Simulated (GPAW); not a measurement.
Run report: CH₄OZn, property calculation

The run: property calculation of CH₄OZn. Method and program: RPBE/real-space grid, RKS, scalar-relativistic datasets (GPAW 26.7.0).

Some settings of this run were made unusual or wrong on purpose. The geometry comes from this level: GFN2-xTB.

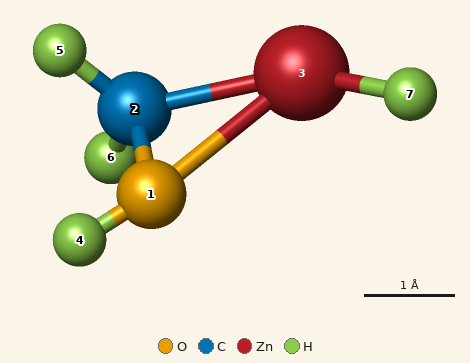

**Figure 1.** The input geometry (ball-and-stick view, seen at a tilt; atoms are numbered from 1 in the order of the input). Sticks mark near contacts. Bond lengths as drawn: C–H 1.09 Å, C–O 1.46 Å, C–Zn 1.98 Å, H–O 0.97 Å, H–Zn 1.51 Å and O–Zn 2.24 Å.

### Input file (ch4ozn_sp.py)
```python
import numpy as np
from ase import Atoms
from ase.units import Bohr, Debye
from gpaw import GPAW

positions_bohr = np.array(
              [[ -1.424154,  -0.521697,  -1.005315],
               [ -0.080068,   1.277757,   0.589557],
               [  2.395417,  -1.536499,   0.491631],
               [ -3.038869,   0.166164,  -1.501482],
               [ -1.239093,   1.700791,   2.246431],
               [  0.174932,   3.038680,  -0.460092],
               [  3.211835,  -4.125178,  -0.360749]])
mol = Atoms('OCZnHHHH', positions=positions_bohr * Bohr)
mol.center(vacuum=4.5)

calc = GPAW(mode='fd',
            h=0.2,
            maxiter=93,
            convergence={'energy': 0.5, 'density': 0.5, 'eigenstates': 1.0},
            xc='RPBE',
            txt='-')
mol.calc = calc

energy = mol.get_potential_energy()
print(f'Energy                  {energy:.5f} eV')
forces = mol.get_forces()
print('Forces (eV/Ang)')
for symbol, f in zip(mol.symbols, forces):
    print(f'{symbol:2} {f[0]:9.4f} {f[1]:9.4f} {f[2]:9.4f}')
dipole = mol.get_dipole_moment() / Debye
print(f'Dipole                  {np.linalg.norm(dipole):.3f} D')
homo, lumo = calc.get_homo_lumo()
print(f'HOMO                    {homo:.3f} eV')
print(f'LUMO: {lumo:.3f} eV')
print(f'Gap: {lumo - homo:.3f} eV')
```

Run as:
```bash
python3 -u ch4ozn_sp.py | tee ch4ozn_sp.out
```

### Output
```
__  _  _
 | _ |_)|_||  |
 |__||  | ||/\| - 26.7.0

units:  Angstrom and eV
cores:  1
OpenMP: False

Versions:
  Python: 3.12.14
  ASE:    3.29.0
  Numpy:  2.5.5
  Scipy:  1.18.1
  Libxc:  7.0.0

Input parameters:
  mode=FD(),
  convergence={'energy': 0.5, 'density': 0.5, 'eigenstates': 1.0},
  h=0.2,
  maxiter=93,
  xc=XC(name='RPBE')

Diagonalizing LCAO Hamiltonian
Converting LCAO to fd mode
         .-----------------------------.
        /|                             |
       / |                             |
      /  |                             |
     /   |                             |
    /    |                             |
   /     |                             |
  /      |                             |
 *       |                             |
 |       |         H                   |
 |       |          CH                 |
 |       |      H O    Zn              |
 |       |             H               |
 |       .-----------------------------.
 |      /                             /
 |     /                             /
 |    /                             /
 |   /                             /
 |  /                             /
 | /                             /
 |/                             /
 *-----------------------------*

Atoms  # Å, Bohr magnetons
|   | symbol |        x |        y |        z |    initial magnetic moments |
|---|--------|----------|----------|----------|-----------------------------|
| 0 |      O | 5.354470 | 6.406880 | 4.762560 | ( 0.0000,  0.0000,  0.0000) |
| 1 |      C | 6.065730 | 7.359110 | 5.606530 | ( 0.0000,  0.0000,  0.0000) |
| 2 |     Zn | 7.375700 | 5.869870 | 5.554710 | ( 0.0000,  0.0000,  0.0000) |
| 3 |      H | 4.500000 | 6.770880 | 4.500000 | ( 0.0000,  0.0000,  0.0000) |
| 4 |      H | 5.452400 | 7.582970 | 6.483310 | ( 0.0000,  0.0000,  0.0000) |
| 5 |      H | 6.200670 | 8.290950 | 5.051080 | ( 0.0000,  0.0000,  0.0000) |
| 6 |      H | 7.807730 | 4.500000 | 5.103650 | ( 0.0000,  0.0000,  0.0000) |

Unit cell  # Å
| periodic |         x |         y |         z |   lengths |    angles |
|----------|-----------|-----------|-----------|-----------|-----------|
|       no | 12.307730 |  0.000000 |  0.000000 | 12.307730 | 90.000000 |
|       no |  0.000000 | 12.790950 |  0.000000 | 12.790950 | 90.000000 |
|       no |  0.000000 |  0.000000 | 10.983310 | 10.983310 | 90.000000 |

Number of symmetries: 1
Symmetry operations  # r_c * U_cc + t_c -> r_c
|   | kind |            matrix            |
|---|------|------------------------------|
| 0 |  E   |  1, 0, 0,  0, 1, 0,  0, 0, 1 |

BZ-sampling:
  Number of BZ points: 1
  Number of IBZ points: 1

  Monkhorst-Pack size: [1, 1, 1]
  Monkhorst-Pack shift: [0, 0, 0]

K-points  # in reciprocal-cell coordinates
|   |                                coordinates |     weight |
|---|--------------------------------------------|------------|
| 0 | (  0.00000000,   0.00000000,   0.00000000) | 1.00000000 |

Uniform wave function grid shape: (np.int64(59), np.int64(63), np.int64(55))
Spin-components: 1 (collinear spins)
Bands:           20
Projectors:      28
Spin-degeneracy: 2
Datatype:        float64

  Storage: CPU
  Wave functions: 32_709_600 bytes (32_709_600 per core)

Parallelization:
  kpt:    1
  domain: 1
  band:   1

Density:
  Valence electrons: 26.0
  Components: 1
  Grid points: [60 64 56]
  Charge: 0.0  # |e|

Potential:
  Grid points: [60 64 56]

species:
  O:
    name:    Oxygen
    Z:       8.0
    valence: 6
    core:    2
    charge:  0.0  # [|e|]
    file:    O.RPBE.gz
    compensation charges:
      type: gauss
      rc: 0.21  # [Å]
      lmax: 2
    cutoffs:
      filter: 1.17  # [Å]
      core: 0.83  # [Å]
    projectors
    | kind |    occ | energy [eV] | rcut [Å] |
    |------|--------|-------------|----------|
    |   2s |  2.000 |     -24.041 |    0.688 |
    |   2p |  4.000 |      -8.984 |    0.598 |
    |    s |        |       3.170 |    0.688 |
    |    p |        |      18.228 |    0.598 |
    |    d |        |       0.000 |    0.619 |

    Using partial waves for O as LCAO basis

  C:
    name:    Carbon
    Z:       6.0
    valence: 4
    core:    2
    charge:  0.0  # [|e|]
    file:    C.RPBE.gz
    compensation charges:
      type: gauss
      rc: 0.20  # [Å]
      lmax: 2
    cutoffs:
      filter: 1.14  # [Å]
      core: 1.14  # [Å]
    projectors
    | kind |    occ | energy [eV] | rcut [Å] |
    |------|--------|-------------|----------|
    |   2s |  2.000 |     -13.815 |    0.635 |
    |   2p |  2.000 |      -5.254 |    0.635 |
    |    s |        |      13.396 |    0.635 |
    |    p |        |      21.957 |    0.635 |
    |    d |        |       0.000 |    0.635 |

    Using partial waves for C as LCAO basis

  Zn:
    name:    Zinc
    Z:       30.0
    valence: 12
    core:    18
    charge:  0.0  # [|e|]
    file:    Zn.RPBE.gz
    compensation charges:
      type: gauss
      rc: 0.37  # [Å]
      lmax: 2
    cutoffs:
      filter: 2.14  # [Å]
      core: 2.28  # [Å]
    projectors
    | kind |    occ | energy [eV] | rcut [Å] |
    |------|--------|-------------|----------|
    |   4s |  2.000 |      -5.882 |    1.286 |
    |   4p |  0.000 |      -1.115 |    1.270 |
    |   3d | 10.000 |     -10.078 |    1.180 |
    |    s |        |      21.329 |    1.286 |
    |    p |        |      26.096 |    1.270 |
    |    d |        |      17.133 |    1.180 |

    Using partial waves for Zn as LCAO basis

  H:
    name:    Hydrogen
    Z:       1.0
    valence: 1
    core:    0
    charge:  0.0  # [|e|]
    file:    H.RPBE.gz
    compensation charges:
      type: gauss
      rc: 0.15  # [Å]
      lmax: 2
    cutoffs:
      filter: 0.85  # [Å]
      core: 0.53  # [Å]
    projectors
    | kind |    occ | energy [eV] | rcut [Å] |
    |------|--------|-------------|----------|
    |   1s |  1.000 |      -6.572 |    0.476 |
    |    s |        |      20.639 |    0.476 |
    |    p |        |       0.000 |    0.476 |

    Using partial waves for H as LCAO basis

Reference energy: -51990.116515  # eV

eigensolver:
  PPCG
  Converge bands: occupied
  niter=2

density mixing:
  MSR1-Mixer
  Pratt-step length: 0.05
  Maximum mixing coefficient: 0.75
  Old densities: 10
  SVD Regularization: 0.005
  Good broyden scale: 1.0
  Trust region scale: 1.0
  Backstep threshold: 4.0
  History deletion threshold: 6.0
  Fourier metric: weight=20.0, sigma=0.015

occupation numbers:
  # Zero width

FastPoissonSolver using
    Stencil: 6*3+1=19 point O(h^6) finite-difference Laplacian
    FFT axes: []
    FST axes: [np.int64(2), np.int64(0), np.int64(1)]

xc functional:
  name: RPBE with 2 nearest neighbor stencil
interpolation: tri-quintic # 5. degree polynomial

Initialization done in: 3.152 s

convergence criteria:
- Maximum [total energy] change in last 3 cyles: 0.5 eV / valence electron
- Maximum integral of absolute [dens]ity change: 0.5 electrons / valence electron
- Maximum integral of absolute [eigenst]ate change: 1 eV^2 / valence electron
maximum number of iterations: 93

SCF iterations
|iter     |     time |      energy | eigst |  dens |
|---------|----------|-------------|-------|-------|
|iter:   1| 00:00:04 |  -32.184485 | +1.20 |       |
|iter:   2| 00:00:07 |  -31.554664 | -0.06c| -0.79c|
|iter:   3| 00:00:09 |  -28.622993c| +0.28 | -0.83c|
|iter:   4| 00:00:11 |  -28.546822c| -0.29c| -1.38c|

Converged in 4 steps
SCF loop duration: 8.455 s (2.114 s/step)
Energy contributions relative to reference atoms: (reference = -51990.116515)

Energy contributions:
  Kinetic:          28.905180
  Coulomb:         -32.953532
  Zero:              1.725848
  External:          0.000000
  Xc:              -26.224318
  Entropy:           0.000000
  Spinorbit:         0.000000
  ----------------------------
  Free energy:     -28.546822
  Extrapolated:    -28.546822

dipole moment: (-0.124918, 0.294446, 0.079665)  # |e|*Ang

Fermi level: -3.753
Eigenvalues  # (at kpt = [0.000, 0.000, 0.000])
| band index |      eig [eV] | occ [0-2] |
|------------|---------------|-----------|
|          0 |       -25.729 |     2.000 |
|        ... |               |           |
|          5 |       -10.970 |     2.000 |
|          6 |       -10.948 |     2.000 |
|          7 |       -10.725 |     2.000 |
|          8 |       -10.390 |     2.000 |
|          9 |        -9.520 |     2.000 |
|         10 |        -7.515 |     2.000 |
|         11 |        -6.715 |     2.000 |
|         12 |        -6.267 |     2.000 |
|         13 |        -1.239 |     0.000 |
|         14 |        -0.931 |     0.000 |
|         15 |        -0.890 |     0.000 |
|         16 |         0.400 |     0.000 |
|         17 |         0.860 |     0.000 |
|         18 |         0.883 |     0.000 |
|         19 |         2.069 |     0.000 |

Gap: 5.028 eV
Transition (v -> c):
  (s=0, k=0, n=12, [0.00, 0.00, 0.00]) -> (s=0, k=0, n=13, [0.00, 0.00, 0.00])
No difference between direct/indirect transitions
vacuum-level: 0.000  # V
Energy                  -28.54682 eV

Forces  # eV/Ang
|        x |        y |        z |
|----------|----------|----------|
| -1.23550 |  0.69626 | -0.69857 |  # O    0
| -0.42894 |  0.08948 | -0.19918 |  # C    1
| -0.23940 |  0.00908 | -0.02372 |  # Zn   2
| -0.94164 |  0.22929 | -0.33814 |  # H    3
| -0.19407 |  0.19746 |  0.95552 |  # H    4
|  0.47157 |  0.78915 | -0.34183 |  # H    5
|  0.55984 | -0.70014 | -0.06959 |  # H    6

Force computation time: 0.111  # s
Forces (eV/Ang)
O    -1.2355    0.6963   -0.6986
C    -0.4289    0.0895   -0.1992
Zn   -0.2394    0.0091   -0.0237
H    -0.9416    0.2293   -0.3381
H    -0.1941    0.1975    0.9555
H     0.4716    0.7891   -0.3418
H     0.5598   -0.7001   -0.0696
Dipole                  1.583 D
HOMO                    -6.267 eV
LUMO: -1.239 eV
Gap: 5.028 eV
```

### Outcome

| quantity | value |
| --- | --- |
| outcome | converged |
| energy relative to the program's reference atoms | −28.5468 eV |
| largest force | 1.581 eV/Å |
| HOMO | −6.27 eV |
| LUMO | −1.24 eV |
| dipole moment | 1.58 D |
| hardware | 1 thread of Intel Xeon @ 2.70GHz, 189 GiB of memory available, shared host |
| wall time | 13 s |
| peak memory | 0.62 GiB |

Some settings of this run were drawn to be unusual or wrong (conv set to {"energy": 0.5, "density": 0.5, "eigenstates": 1.0}). It converged; results that depend on the unusual settings are not reference values.
